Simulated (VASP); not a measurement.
# Zn: surface energy and work function by face, part 3 of 4

Which face of Zn is cheapest, and which holds its electrons hardest?

VASP 6.6.1; PBEsol; plane waves and PAW (Zn).

So far. Step 4 (Relaxing the slab, 8 atoms, face Zn(0001)): The run ended after 7 ionic steps, 0.007 eV below its first step, once the forces on the free atoms met EDIFFG = -0.03. Step 5 (Potential and states of the slab, 8 atoms, face …): The vacuum level lies 4.16 eV above the Fermi level at the upper face; both faces agree, as the slab has next to no dipole.

## 6. Surface relaxation, 12 atoms, face Zn(10-10)

System of this step: Zn(10-10). The cell holds 12 atoms: 12 Zn. Its edges and angles: a = 2.639 Å, b = 4.653 Å, c = 27.189 Å, α = 90.0°, β = 90.0°, γ = 90.0°. It derives from Zn. 12 layers of hcp Zn, cut at this functional's lattice. Vacuum lies along c.

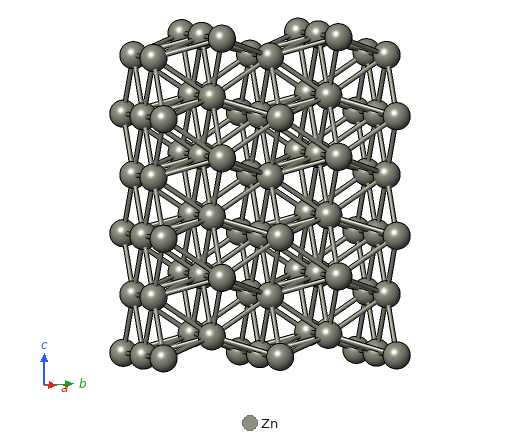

The cell of this step (zinc grey). 2×2×1 cells are drawn. Some periodic images of atoms are drawn too.

The input, INCAR:

```
SYSTEM = Zn
PREC = Normal
ENCUT = 320
EDIFF = 1E-05
NELM = 120
ISMEAR = 1
SIGMA = 0.15
LREAL = .FALSE.
ALGO = Fast
GGA = PS
NBANDS = 89
LORBIT = 11
LWAVE = .FALSE.
LCHARG = .FALSE.
KPAR = 4
IBRION = 2
NSW = 40
ISIF = 2
EDIFFG = -0.03
POTIM = 0.4
MAXMIX = 40
```

The input, POSCAR:

```
Zn
1.0
    2.6389024589      0.0000000000      0.0000000000
    0.0000000000      4.6528771848      0.0000000000
    0.0000000000      0.0000000000     27.1885683601
Zn
12
Direct
    0.0000000000      0.0000000000      0.2758512300
    0.5000000000      0.0000000000      0.3599070200
    0.5000000000      0.5000000000      0.3038698300
    0.0000000000      0.0000000000      0.4439628100
    0.0000000000      0.5000000000      0.3879256100
    0.5000000000      0.0000000000      0.5280186000
    0.5000000000      0.5000000000      0.4719814000
    0.0000000000      0.0000000000      0.6120743900
    0.0000000000      0.5000000000      0.5560371900
    0.5000000000      0.0000000000      0.6961301700
    0.5000000000      0.5000000000      0.6400929800
    0.0000000000      0.5000000000      0.7241487700
```

The input, KPOINTS:

```
Automatic mesh
0
Gamma
11 7 1
0 0 0
```

Potentials, in the order of the species: Zn (PBE family, release 64).

Started as:

```
$ mpirun -np 4 vasp_std
```

The program printed:

```text
[banner, memory and clock lines left out]
running    4 mpi-ranks, on    1 nodes
 distrk:  each k-point on    1 cores,    4 groups
 distr:  one band on    1 cores,    1 groups

 POSCAR found type information on POSCAR Zn
 POSCAR found :  1 types and      12 ions
 [... a notice as in an earlier step ...]

 LDA part: xc-table for (Slater+PW92), standard interpolation
 POSCAR, INCAR and KPOINTS ok, starting setup
 FFT: planning ... GRIDC
 FFT: planning ... GRID_SOFT
 FFT: planning ... GRID
 WAVECAR not read
 entering main loop
       N       E                     dE             d eps       ncg     rms          rms(c)
DAV:   1     0.926640532588E+03    0.92664E+03   -0.53233E+04  4384   0.156E+03
DAV:   2     0.852234941349E+02   -0.84142E+03   -0.80990E+03  4272   0.388E+02
DAV:   3    -0.162184261212E+02   -0.10144E+03   -0.99762E+02  4539   0.146E+02
DAV:   4    -0.192336129477E+02   -0.30152E+01   -0.30015E+01  4666   0.288E+01
DAV:   5    -0.192556118275E+02   -0.21999E-01   -0.21994E-01  4743   0.190E+00    0.111E+01
RMM:   7    -0.175164150607E+02    0.83587E-01   -0.25733E-01  4308   0.339E+00    0.431E+00
RMM:   8    -0.174897821353E+02    0.26633E-01   -0.54163E-02  4306   0.779E-01    0.729E-01
RMM:   9    -0.174674539048E+02    0.22328E-01   -0.10756E-02  4306   0.549E-01    0.172E-01
RMM:  10    -0.174671791503E+02    0.27475E-03   -0.15742E-03  4303   0.230E-01    0.657E-02
RMM:  11    -0.174672325480E+02   -0.53398E-04   -0.27755E-04  4285   0.859E-02    0.353E-02
RMM:  12    -0.174672740198E+02   -0.41472E-04   -0.74612E-05  3902   0.346E-02    0.795E-03
RMM:  13    -0.174672973717E+02   -0.23352E-04   -0.16796E-05  2661   0.182E-02    0.358E-03
RMM:  14    -0.174673115167E+02   -0.14145E-04   -0.42199E-06  2500   0.761E-03    0.264E-03
RMM:  15    -0.174673343034E+02   -0.22787E-04   -0.41482E-06  2433   0.523E-03    0.210E-03
RMM:  16    -0.174673400479E+02   -0.57446E-05   -0.62543E-07  1283   0.280E-03
   1 F= -.17467340E+02 E0= -.17465966E+02  d E =-.174673E+02
 curvature:   0.00 expect dE= 0.000E+00 dE for cont linesearch  0.000E+00
 trial: gam= 0.00000 g(F)=  0.319E-01 g(S)=  0.000E+00 ort = 0.000E+00 (trialstep = 0.100E+01)
 search vector abs. value=  0.319E-01
 bond charge predicted
       N       E                     dE             d eps       ncg     rms          rms(c)
DAV:   1    -0.174953292982E+02   -0.27995E-01   -0.60955E+00  4615   0.898E+00    0.112E-01
RMM:   2    -0.174969930602E+02   -0.16638E-02   -0.17270E-02  4302   0.701E-01    0.899E-02
RMM:   3    -0.174970748107E+02   -0.81751E-04   -0.18515E-03  4308   0.185E-01    0.386E-02
RMM:   4    -0.174971274514E+02   -0.52641E-04   -0.31513E-04  4307   0.858E-02    0.125E-02
RMM:   5    -0.174971486020E+02   -0.21151E-04   -0.65485E-05  3692   0.403E-02    0.887E-03
RMM:   6    -0.174971494387E+02   -0.83676E-06   -0.14606E-05  2539   0.181E-02
   2 F= -.17497149E+02 E0= -.17495739E+02  d E =-.298094E-01
[... from here on, the cycles between the ionic steps are left out ...]
   3 F= -.17568728E+02 E0= -.17567219E+02  d E =-.101388E+00
   4 F= -.17631618E+02 E0= -.17631277E+02  d E =-.164278E+00
   5 F= -.17675561E+02 E0= -.17675785E+02  d E =-.439428E-01
   6 F= -.17711142E+02 E0= -.17711998E+02  d E =-.795240E-01
   7 F= -.17670765E+02 E0= -.17671958E+02  d E =-.391468E-01
   8 F= -.17716851E+02 E0= -.17717888E+02  d E =-.852328E-01
   9 F= -.17750984E+02 E0= -.17752012E+02  d E =-.341337E-01
  10 F= -.17790528E+02 E0= -.17790891E+02  d E =-.736776E-01
  11 F= -.17793750E+02 E0= -.17793758E+02  d E =-.768997E-01
  12 F= -.17793924E+02 E0= -.17794047E+02  d E =-.770736E-01
  13 F= -.17794003E+02 E0= -.17794080E+02  d E =-.771526E-01
  14 F= -.17800223E+02 E0= -.17800255E+02  d E =-.621956E-02
  15 F= -.17801209E+02 E0= -.17801226E+02  d E =-.720566E-02
  16 F= -.17804386E+02 E0= -.17804483E+02  d E =-.317711E-02
  17 F= -.17805643E+02 E0= -.17805785E+02  d E =-.443381E-02
  18 F= -.17806720E+02 E0= -.17806951E+02  d E =-.551148E-02
  19 F= -.17809037E+02 E0= -.17809260E+02  d E =-.231660E-02
  20 F= -.17810028E+02 E0= -.17810204E+02  d E =-.330728E-02
  21 F= -.17810508E+02 E0= -.17810710E+02  d E =-.378756E-02
  22 F= -.17810551E+02 E0= -.17810745E+02  d E =-.383030E-02
  23 F= -.17810553E+02 E0= -.17810750E+02  d E =-.383297E-02
  24 F= -.17812445E+02 E0= -.17812658E+02  d E =-.189156E-02
  25 F= -.17813499E+02 E0= -.17813722E+02  d E =-.294585E-02
  26 F= -.17814625E+02 E0= -.17814865E+02  d E =-.407142E-02
  27 F= -.17817204E+02 E0= -.17817477E+02  d E =-.257915E-02
  28 F= -.17820477E+02 E0= -.17820854E+02  d E =-.585267E-02
 curvature: -17.45 expect dE=-0.268E-02 dE for cont linesearch -0.884E-04
 ZBRENT: interpolating
 opt :   9.5845  next Energy=   -17.820552 (dE=-0.593E-02)
 bond charge predicted
       N       E                     dE             d eps       ncg     rms          rms(c)
DAV:   1    -0.178201559835E+02    0.31473E-03   -0.82207E-01  4464   0.338E+00    0.371E-02
RMM:   2    -0.178202716994E+02   -0.11572E-03   -0.13786E-03  4301   0.198E-01    0.122E-02
RMM:   3    -0.178202938789E+02   -0.22180E-04   -0.14891E-04  4186   0.564E-02    0.948E-03
RMM:   4    -0.178203054045E+02   -0.11526E-04   -0.28684E-05  2728   0.247E-02    0.786E-03
RMM:   5    -0.178203109006E+02   -0.54961E-05   -0.78577E-06  2389   0.120E-02
  29 F= -.17820311E+02 E0= -.17820670E+02  d E =-.568623E-02
 curvature: -14.69 expect dE=-0.255E-02 dE for cont linesearch -0.331E-03
 trial: gam=-0.06564 g(F)=  0.173E-03 g(S)=  0.000E+00 ort = 0.251E-03 (trialstep = 0.426E+01)
 search vector abs. value=  0.153E-03
 reached required accuracy - stopping structural energy minimisation
```

Run time: 14 min. Hardware: 4 MPI ranks of AMD EPYC 7R43, shared host; peak memory 1.3 GiB; 54 min of CPU time.

From OUTCAR (step 6):

```text
   k-points           NKPTS =     24   k-points in BZ     NKDIM =     24   number of bands    NBANDS=     89

   ENCUT  =  320.0 eV  23.52 Ry    4.85 a.u.   3.85  6.79 39.66*2*pi/ulx,y,z

   NELECT =     144.0000    total number of electrons

 E-fermi :  -0.3364

 k-point     1 :       0.0000    0.0000    0.0000
  band No.  band energies     occupation
    ...
     71      -2.0004      2.00000
     72      -1.9462      2.00000
     73      -1.3921      2.00000
     74      -0.8560      2.00001
     75      -0.5327      2.06900
     76      -0.1867     -0.04993
     77       0.3296     -0.00000
     78       0.6594     -0.00000
     79       1.5848     -0.00000
     80       1.8549     -0.00000
    ...

  Total       -3.1860805     -2.8195874      0.1664704      0.0000000      0.0000000      0.0000000
  in kB      -15.2910058    -13.5320899      0.7989439      0.0000000      0.0000000      0.0000000
  external PRESSURE =      -9.3413839 kB  Pullay stress =       0.0000000 kB

 POSITION                                       TOTAL-FORCE (eV/Angst)
 -----------------------------------------------------------------------------------
      0.00000      0.00000      7.71085         0.000000      0.000000      0.020417
      1.31945      0.00000     10.08798         0.000000      0.000000      0.008839
      1.31945      2.32644      7.82427         0.000000      0.000000     -0.021721
      0.00000      0.00000     12.37225         0.000000      0.000000     -0.028416
      0.00000      2.32644     10.24714         0.000000      0.000000     -0.020052
      1.31945      0.00000     14.63986         0.000000      0.000000      0.008406
      1.31945      2.32644     12.54871         0.000000      0.000000     -0.008406
      0.00000      0.00000     16.94143         0.000000      0.000000      0.020052
      0.00000      2.32644     14.81632         0.000000      0.000000      0.028416
      1.31945      0.00000     19.36429         0.000000      0.000000      0.021721
      1.31945      2.32644     17.10059         0.000000      0.000000     -0.008839
      0.00000      2.32644     19.47772         0.000000      0.000000     -0.020417
 -----------------------------------------------------------------------------------
    total drift:                                0.000000     -0.000000      0.000000

  FREE ENERGIE OF THE ION-ELECTRON SYSTEM (eV)
  ---------------------------------------------------
  free  energy   TOTEN  =       -17.8203109006 eV

  energy  without entropy=      -17.8213886305  energy(sigma->0) =      -17.82067014

[... 1 part as in an earlier step ...]

[... 15 further parts left out ...]
```

The run keeps the 8 symmetry operations of its start, so it cannot find a distortion of lower symmetry.

Relaxation path (22 of 29):

```csv
step,energy less that of the first step (eV),largest force (eV/Å)
1,0.0000,0.5208
2,-0.0298,0.4457
4,-0.1643,0.3826
5,-0.2082,0.2772
6,-0.2438,0.3090
8,-0.2495,0.4206
9,-0.2836,0.3188
10,-0.3232,0.1437
12,-0.3266,0.1450
13,-0.3267,0.1428
14,-0.3329,0.0662
16,-0.3370,0.0472
17,-0.3383,0.0529
18,-0.3394,0.0885
20,-0.3427,0.0600
21,-0.3432,0.0465
22,-0.3432,0.0513
24,-0.3451,0.0455
25,-0.3462,0.0458
26,-0.3473,0.0631
28,-0.3531,0.0367
29,-0.3530,0.0284
```

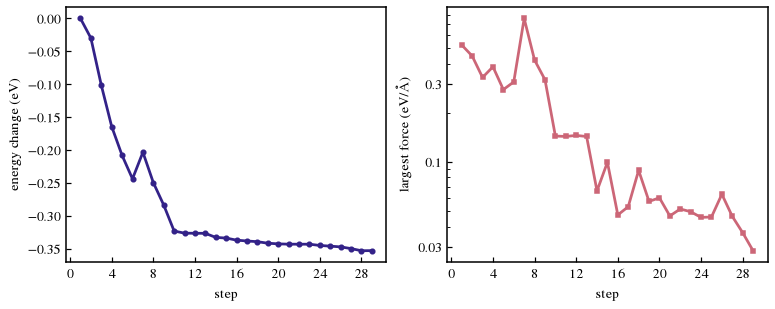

Energy and largest force along the relaxation.

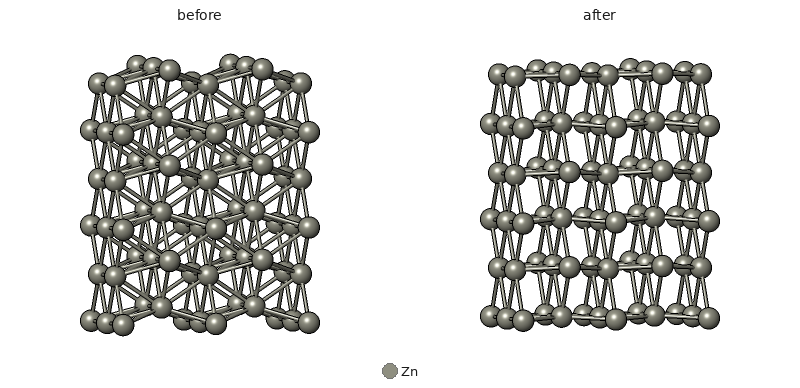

The structure before and after the relaxation, drawn at the same scale.

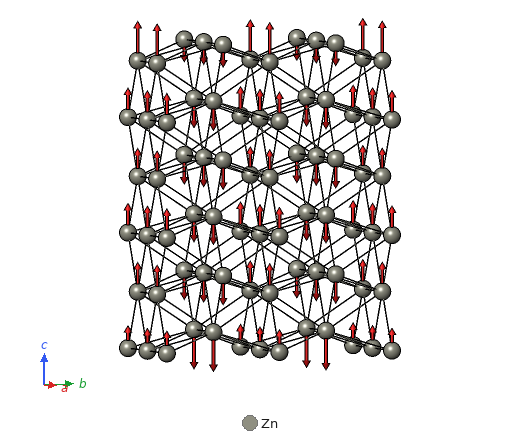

Displacements in the relaxation, exaggerated; the longest in the cell stands for 0.44 Å. 2×2×1 cells are drawn. Some periodic images of atoms are drawn too.

The atoms that moved most (Å):

```csv
atom,dx,dy,dz,length
Zn3,0.000,0.000,-0.438,0.438
Zn10,0.000,0.000,0.438,0.438
Zn11,0.000,0.000,-0.303,0.303
Zn2,0.000,0.000,0.303,0.303
Zn4,0.000,0.000,0.302,0.302
Zn9,0.000,0.000,-0.302,0.302
Zn8,0.000,0.000,0.300,0.300
Zn5,0.000,0.000,-0.300,0.300
```

The relaxed structure:

```cif
data_structure
_symmetry_space_group_name_H-M 'P 1'
_symmetry_Int_Tables_number 1
_cell_length_a 2.6389
_cell_length_b 4.6529
_cell_length_c 27.1886
_cell_angle_alpha 90.000
_cell_angle_beta 90.000
_cell_angle_gamma 90.000
_cell_volume 333.83
loop_
_atom_site_label
_atom_site_type_symbol
_atom_site_fract_x
_atom_site_fract_y
_atom_site_fract_z
_atom_site_occupancy
Zn1 Zn 0.00000 0.00000 0.28361 1
Zn2 Zn 0.50000 0.00000 0.37104 1
Zn3 Zn 0.50000 0.50000 0.28778 1
Zn4 Zn 0.00000 0.00000 0.45505 1
Zn5 Zn 0.00000 0.50000 0.37689 1
Zn6 Zn 0.50000 0.00000 0.53846 1
Zn7 Zn 0.50000 0.50000 0.46154 1
Zn8 Zn 0.00000 0.00000 0.62311 1
Zn9 Zn 0.00000 0.50000 0.54495 1
Zn10 Zn 0.50000 0.00000 0.71222 1
Zn11 Zn 0.50000 0.50000 0.62896 1
Zn12 Zn 0.00000 0.50000 0.71639 1
```

This step gave:

```
electronic cycles       : 186
electrons               : 144
free energy (TOTEN)     : -17.82 eV
energy at zero smearing : -17.82 eV
Fermi energy            : -0.3364 eV
```

The run ended after 29 ionic steps, 0.353 eV below its first step, once the forces on the free atoms met EDIFFG = -0.03.

(Continued in part 4 of 4.)

[Lines on the potential files, build, host, timing and source positions are cut from VASP's logs without a mark.]

[Logs are printed without paths, hosts, clocks, repeated set-up lines and the standing remarks that a program may print on its own settings, such as how far it seeks lower states.]

[Hosts, paths, dates, database ids (printed as entryN), source tags and the programs' standing remarks are cut or masked in the printed files.]

[Runs that stopped without an error message from VASP are left out.]

[In band tables of VASP the shares of atoms and orbitals are scaled to a sum of 1 inside the atoms' spheres.]
